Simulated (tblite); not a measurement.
# C$_{2}$H$_{9}$ClGe$_{2}$O: geometry relaxation

The run: geometry relaxation of C$_{2}$H$_{9}$ClGe$_{2}$O. Method and program: GFN2-xTB geometry optimisation, gas phase (tblite 0.8.0).

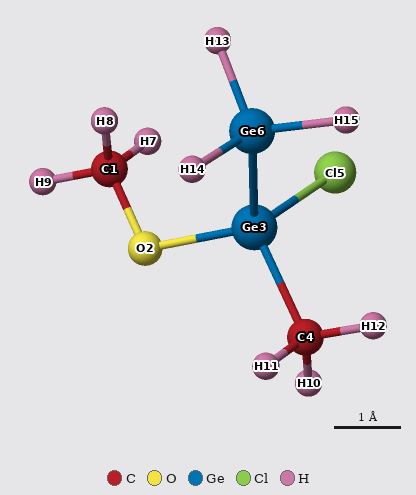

Figure 1. The input geometry (ball-and-stick view, seen at a tilt; atoms are numbered from 1 in the order of the input). Sticks mark near contacts. Bond lengths as drawn: Cl–Ge 2.17 Å, C–Ge 1.95 Å, C–H 1.10 to 1.12 Å, C–O 1.41 Å, Ge–Ge 2.40 Å, Ge–H 1.55 Å and Ge–O 1.80 Å.

**The input**
```
{"job": {"kind": "relax", "xc": "GFN2-xTB", "basis": "xTB"}, "charge": 0, "multiplicity": 1}
C      2.105800    -0.489600    -0.877800
O      0.806600    -1.032700    -1.009900
Ge    -0.189300    -0.433800     0.368500
C     -1.967900    -1.217400     0.225000
Cl     0.667800    -0.990400     2.278700
Ge    -0.438300     1.950800     0.252500
H      2.585300    -0.801800     0.066500
H      2.077300     0.626400    -0.951000
H      2.726900    -0.865800    -1.711700
H     -1.885200    -2.330400     0.296100
H     -2.431600    -0.941000    -0.735600
H     -2.603000    -0.860900     1.069700
H      0.948100     2.618500     0.456900
H     -1.010600     2.344700    -1.129100
H     -1.396300     2.431300     1.379100
```

The first line tells a small driver script what to run in tblite; the rest is the geometry in Å.

Machine: 1 CPU thread, shared host.

Launch command:
```bash
OMP_NUM_THREADS=1 python <driver script> task.json out
```

**What the program printed**
```
step      E/eV     max force
  0    -582.24464    1.296
  1    -582.32965    0.653
  2    -582.39798    0.708
  3    -582.42669    0.626
  4    -582.46702    0.423
  5    -582.48283    0.366
  6    -582.50365    0.349
  7    -582.51915    0.329
  8    -582.53971    0.460
  9    -582.55361    0.416
 10    -582.56066    0.253
 11    -582.56417    0.182
 12    -582.56765    0.211
 13    -582.57118    0.202
 14    -582.57434    0.162
 15    -582.57684    0.134
 16    -582.57907    0.119
 17    -582.58148    0.167
 18    -582.58448    0.165
 19    -582.58804    0.186
 20    -582.59186    0.215
 21    -582.59574    0.210
 22    -582.59967    0.218
 23    -582.60340    0.166
 24    -582.60664    0.134
 25    -582.60938    0.129
 26    -582.61187    0.147
 27    -582.61414    0.129
 28    -582.61588    0.096
 29    -582.61715    0.092
 30    -582.61831    0.104
 31    -582.61945    0.092
 32    -582.62041    0.084
 33    -582.62106    0.066
 34    -582.62159    0.072
 35    -582.62222    0.091
 36    -582.62308    0.077
 37    -582.62406    0.103
 38    -582.62492    0.109
 39    -582.62554    0.085
 40    -582.62596    0.050
 41    -582.62622    0.044
 42    -582.62639    0.040
 43    -582.62651    0.035
 44    -582.62666    0.036
 45    -582.62687    0.042
 46    -582.62716    0.050
 47    -582.62742    0.045
 48    -582.62757    0.027
 49    -582.62764    0.018
 50    -582.62768    0.016
 51    -582.62772    0.013
 52    -582.62775    0.014
 53    -582.62779    0.018
 54    -582.62784    0.019
 55    -582.62789    0.018
 56    -582.62795    0.021
 57    -582.62803    0.026
 58    -582.62810    0.024
 59    -582.62818    0.023
 60    -582.62825    0.020
 61    -582.62833    0.024
 62    -582.62842    0.035
 63    -582.62852    0.034
 64    -582.62859    0.019
 65    -582.62864    0.017
 66    -582.62867    0.014
 67    -582.62870    0.022
 68    -582.62873    0.027
 69    -582.62877    0.023
 70    -582.62881    0.014
 71    -582.62884    0.015
 72    -582.62887    0.015
 73    -582.62891    0.020
 74    -582.62895    0.020
 75    -582.62898    0.014
 76    -582.62900    0.012
 77    -582.62903    0.015
 78    -582.62907    0.025
 79    -582.62914    0.035
 80    -582.62924    0.038
 81    -582.62934    0.027
 82    -582.62942    0.018
 83    -582.62947    0.022
 84    -582.62954    0.025
 85    -582.62964    0.031
 86    -582.62978    0.034
 87    -582.62993    0.028
 88    -582.63006    0.029
 89    -582.63017    0.036
 90    -582.63028    0.037
 91    -582.63037    0.024
 92    -582.63042    0.015
 93    -582.63044    0.015
 94    -582.63047    0.015
 95    -582.63052    0.019
 96    -582.63058    0.020
 97    -582.63065    0.022
 98    -582.63071    0.021
 99    -582.63076    0.017
100    -582.63080    0.019
101    -582.63084    0.016
102    -582.63088    0.017
103    -582.63093    0.017
104    -582.63099    0.018
105    -582.63105    0.024
106    -582.63114    0.028
107    -582.63126    0.028
108    -582.63136    0.031
109    -582.63142    0.021
110    -582.63145    0.016
111    -582.63148    0.016
112    -582.63152    0.019
113    -582.63159    0.030
114    -582.63168    0.034
115    -582.63178    0.038
116    -582.63189    0.029
117    -582.63203    0.039
118    -582.63216    0.034
119    -582.63225    0.021
120    -582.63229    0.009
```

**Trajectory as extended XYZ (Å, eV, eV/Å), 7 of the 121 frames kept, from step=0 to step=120**
```
15
Properties=species:S:1:pos:R:3:forces:R:3 step=0 energy=-582.24464
C     2.1058   -0.4896   -0.8778    0.5800   0.0990  -0.6390
O     0.8066   -1.0327   -1.0099    0.3310   0.2190   0.6840
Ge   -0.1893   -0.4338    0.3685   -0.3870   0.2100   0.3300
C    -1.9679   -1.2174    0.2250   -0.7300  -1.0440   0.2390
Cl    0.6678   -0.9904    2.2787    0.0030  -0.0470  -0.3830
Ge   -0.4383    1.9508    0.2525    0.2310   0.3920   0.0980
H     2.5853   -0.8018    0.0665   -0.1320   0.2270  -0.2880
H     2.0773    0.6264   -0.9510    0.1340  -0.6220   0.1420
H     2.7269   -0.8658   -1.7117   -0.3040   0.1070   0.2570
H    -1.8852   -2.3304    0.2961   -0.3160   0.8570  -0.1390
H    -2.4316   -0.9410   -0.7356    0.1480  -0.2070   0.4980
H    -2.6030   -0.8609    1.0697    0.4200  -0.2760  -0.6910
H     0.9481    2.6185    0.4569   -0.6460   0.0800  -0.0900
H    -1.0106    2.3447   -1.1291    0.2140   0.0560   0.5570
H    -1.3963    2.4313    1.3791    0.4530  -0.0510  -0.5750
15
Properties=species:S:1:pos:R:3:forces:R:3 step=20 energy=-582.59186
C     2.1598   -0.5163   -0.9057   -0.0030   0.0290  -0.0130
O     0.8411   -1.0071   -0.8049   -0.0380  -0.0340  -0.0340
Ge   -0.2775   -0.3990    0.4647    0.0150   0.0800  -0.0860
C    -2.0210   -1.3273    0.2158   -0.0320  -0.0530  -0.0250
Cl    0.6215   -1.0423    2.2817   -0.0060   0.0080   0.1030
Ge   -0.4045    2.0382    0.3007   -0.0150   0.0720  -0.0250
H     2.7529   -0.7874   -0.0307    0.0150   0.0080   0.0760
H     2.1683    0.5708   -1.0194    0.0060   0.1300   0.0550
H     2.6343   -0.9444   -1.7882   -0.1410  -0.1460  -0.0710
H    -1.9095   -2.4050    0.2588    0.0680  -0.0420   0.0080
H    -2.4631   -1.0624   -0.7379    0.0390   0.0270  -0.0830
H    -2.7047   -1.0172    1.0027    0.0510   0.0050   0.0380
H     0.8754    2.8148    0.4622    0.0020  -0.0390   0.0310
H    -0.9369    2.4684   -1.0444    0.0020  -0.0300   0.0860
H    -1.3405    2.6243    1.3228    0.0370  -0.0160  -0.0590
15
Properties=species:S:1:pos:R:3:forces:R:3 step=40 energy=-582.62596
C     2.1090   -0.5466   -0.9401   -0.0050  -0.0080   0.0150
O     0.7854   -0.9694   -0.7085    0.0000  -0.0400  -0.0290
Ge   -0.3187   -0.3214    0.5327    0.0090   0.0490   0.0020
C    -1.9633   -1.3778    0.1791    0.0080  -0.0050  -0.0100
Cl    0.4899   -0.9021    2.4239    0.0080   0.0070  -0.0080
Ge   -0.3986    2.1119    0.3424    0.0240  -0.0140   0.0100
H     2.7600   -0.8298   -0.1088    0.0180   0.0180  -0.0140
H     2.1701    0.5389   -1.0839   -0.0190  -0.0300   0.0110
H     2.4527   -1.0445   -1.8493   -0.0120   0.0200   0.0250
H    -1.7163   -2.4340    0.2028   -0.0080  -0.0260   0.0030
H    -2.3597   -1.1328   -0.8007   -0.0080   0.0040  -0.0080
H    -2.7192   -1.1713    0.9313    0.0060  -0.0030   0.0020
H     0.9187    2.8141    0.5296   -0.0090  -0.0120   0.0100
H    -0.8892    2.5354   -1.0124   -0.0110   0.0210  -0.0040
H    -1.3252    2.7373    1.3401   -0.0010   0.0170  -0.0070
15
Properties=species:S:1:pos:R:3:forces:R:3 step=60 energy=-582.62825
C     2.0981   -0.5493   -0.9362   -0.0070   0.0070  -0.0020
O     0.7861   -1.0011   -0.6958    0.0110  -0.0070   0.0000
Ge   -0.3263   -0.3198    0.5221    0.0050  -0.0020  -0.0040
C    -1.9633   -1.3908    0.1739   -0.0020  -0.0030   0.0110
Cl    0.4865   -0.8604    2.4247   -0.0140   0.0040  -0.0110
Ge   -0.3903    2.1144    0.3319    0.0050   0.0160   0.0050
H     2.7657   -0.8165   -0.1123   -0.0100   0.0010  -0.0170
H     2.1290    0.5373   -1.0756    0.0090   0.0060  -0.0040
H     2.4447   -1.0334   -1.8511    0.0010   0.0060   0.0160
H    -1.7039   -2.4446    0.1967   -0.0120  -0.0070  -0.0040
H    -2.3707   -1.1491   -0.8027    0.0090  -0.0010   0.0050
H    -2.7151   -1.1919    0.9319   -0.0070  -0.0090   0.0060
H     0.9344    2.7913    0.5481    0.0100  -0.0010   0.0060
H    -0.8671    2.5843   -1.0140    0.0000  -0.0090   0.0010
H    -1.3123    2.7378    1.3363    0.0010   0.0000  -0.0080
15
Properties=species:S:1:pos:R:3:forces:R:3 step=80 energy=-582.62924
C     2.0880   -0.5304   -0.9393   -0.0070  -0.0010   0.0000
O     0.7889   -1.0107   -0.6866   -0.0090  -0.0040   0.0060
Ge   -0.3408   -0.3225    0.5135    0.0270  -0.0130   0.0230
C    -1.9701   -1.4099    0.1779   -0.0210  -0.0190   0.0010
Cl    0.4448   -0.8430    2.4341   -0.0030  -0.0050  -0.0120
Ge   -0.3670    2.1125    0.3273   -0.0100   0.0110  -0.0270
H     2.7678   -0.7826   -0.1215    0.0000   0.0060   0.0050
H     2.0953    0.5567   -1.0811    0.0050   0.0000  -0.0040
H     2.4387   -1.0096   -1.8549   -0.0030   0.0070  -0.0020
H    -1.7023   -2.4621    0.1915    0.0130   0.0080   0.0030
H    -2.3955   -1.1706   -0.7912    0.0030   0.0140  -0.0020
H    -2.7124   -1.2237    0.9487   -0.0040   0.0010  -0.0020
H     0.9655    2.7631    0.5731    0.0110  -0.0020   0.0040
H    -0.8090    2.5913   -1.0284    0.0050  -0.0030   0.0120
H    -1.2965    2.7495    1.3149   -0.0070  -0.0010  -0.0040
15
Properties=species:S:1:pos:R:3:forces:R:3 step=100 energy=-582.63080
C     2.0519   -0.4900   -0.9419    0.0030   0.0010   0.0000
O     0.7847   -1.0291   -0.6529    0.0030   0.0010   0.0080
Ge   -0.3519   -0.3407    0.5428    0.0180   0.0040  -0.0050
C    -1.9774   -1.4290    0.1891    0.0000   0.0050  -0.0010
Cl    0.4158   -0.8750    2.4652   -0.0010   0.0060  -0.0040
Ge   -0.3247    2.0951    0.3161    0.0030   0.0010  -0.0090
H     2.7614   -0.6960   -0.1363    0.0050  -0.0010   0.0000
H     2.0035    0.5951   -1.0974   -0.0030  -0.0010  -0.0040
H     2.4063   -0.9615   -1.8599   -0.0020  -0.0040  -0.0030
H    -1.6947   -2.4769    0.1631    0.0060   0.0010   0.0000
H    -2.4103   -1.1583   -0.7682   -0.0130   0.0020   0.0020
H    -2.7144   -1.2784    0.9722   -0.0100   0.0020  -0.0020
H     1.0107    2.7139    0.6250    0.0000   0.0010   0.0090
H    -0.6736    2.5586   -1.0720    0.0000  -0.0100   0.0080
H    -1.2918    2.7800    1.2332   -0.0090  -0.0070   0.0000
15
Properties=species:S:1:pos:R:3:forces:R:3 step=120 energy=-582.63229
C     2.0432   -0.4812   -0.9602    0.0020  -0.0010  -0.0030
O     0.8116   -1.0608   -0.6050   -0.0010   0.0010  -0.0030
Ge   -0.3392   -0.3521    0.5646   -0.0030   0.0060   0.0010
C    -1.9762   -1.4187    0.1974    0.0000   0.0010   0.0020
Cl    0.3848   -0.8773    2.5044    0.0050  -0.0010   0.0010
Ge   -0.3045    2.0783    0.3170    0.0060   0.0060  -0.0040
H     2.7938   -0.6388   -0.1813   -0.0030   0.0010   0.0000
H     1.9456    0.5972   -1.1413    0.0010  -0.0020   0.0070
H     2.3769   -0.9625   -1.8809    0.0030  -0.0020  -0.0030
H    -1.6986   -2.4658    0.1270    0.0010  -0.0050  -0.0060
H    -2.4267   -1.1093   -0.7403   -0.0020  -0.0040   0.0000
H    -2.6995   -1.2953    0.9978   -0.0030   0.0020   0.0050
H     0.9954    2.7164    0.7222   -0.0030  -0.0020  -0.0010
H    -0.5614    2.5257   -1.0959    0.0050   0.0000   0.0040
H    -1.3497    2.7522    1.1524   -0.0070   0.0010   0.0010
```

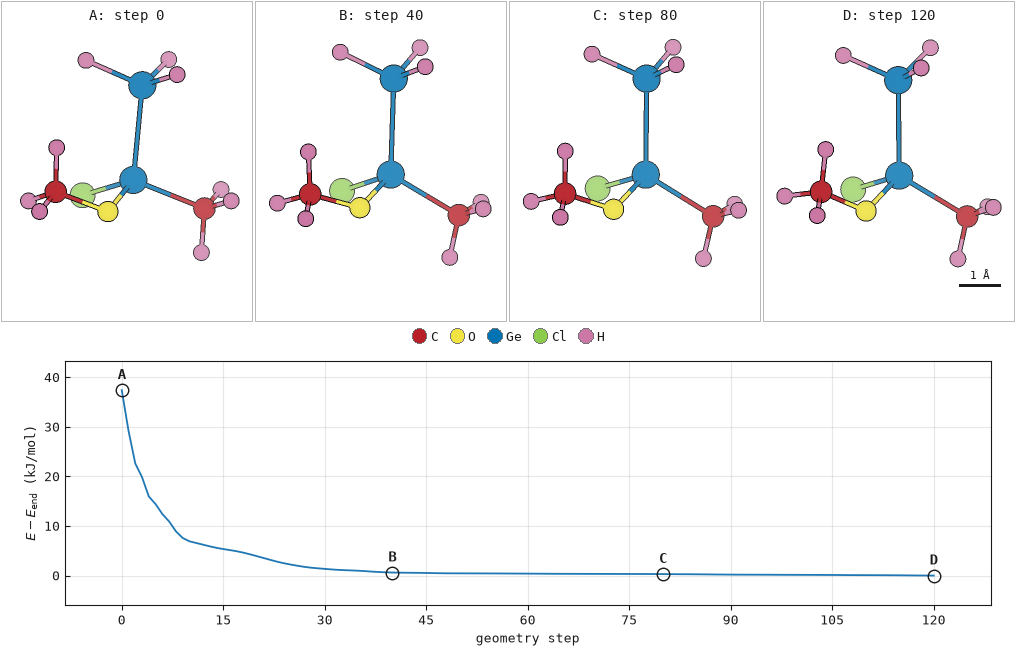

Figure 2. Frames of the relaxation (ball-and-stick view, seen at a tilt) above the curves, on which the letters mark them (steps are counted from 0).

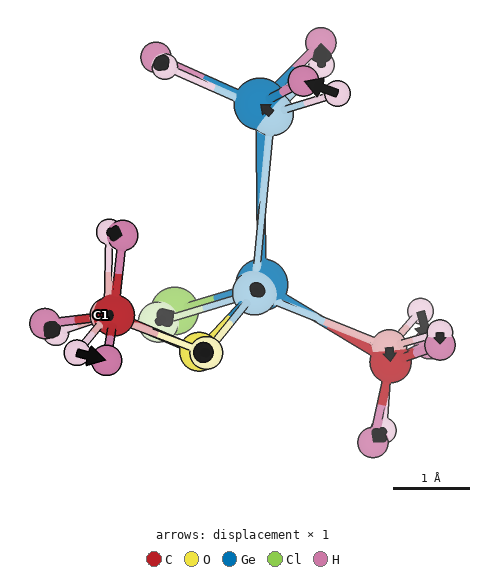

Figure 3. Start (faint) and end (solid) with the displacements as black arrows, at true length (ball-and-stick view, seen at a tilt). The two geometries are laid on each other by the best rigid fit. The largest move after the best rigid fit is that of H14, 0.49 Å. Largest moves by element: H 0.49 Å, O 0.40 Å, Cl 0.37 Å, Ge 0.26 Å, C 0.20 Å. Among the contacts that change: Ge6–H13 1.552 → 1.504 Å, Ge3–Ge6 2.400 → 2.443 Å, Ge3–C4 1.949 → 1.988 Å, C4–H10 1.118 → 1.086 Å. Among the angles that change: C1–O2–Ge3 108.0° → 124.4°, C4–Ge3–Ge6 107.5° → 121.8°, O2–Ge3–C4 108.3° → 101.3°. The energy falls by 37.4 kJ/mol in 120 geometry steps. Largest force component: 1 eV/Å at the start, 0.007 eV/Å at the end. (Atoms are counted from 1 in the order of the input.)

**Key numbers**

```json
{"quantity": "outcome", "value": "converged"}
{"quantity": "total energy", "value": "−582.6323 eV"}
{"quantity": "wall time", "value": "0.72 s"}
{"quantity": "peak memory", "value": "0.18 GiB"}
```

Hardware used: one thread of Arm Neoverse V2. The machine was shared with other jobs.
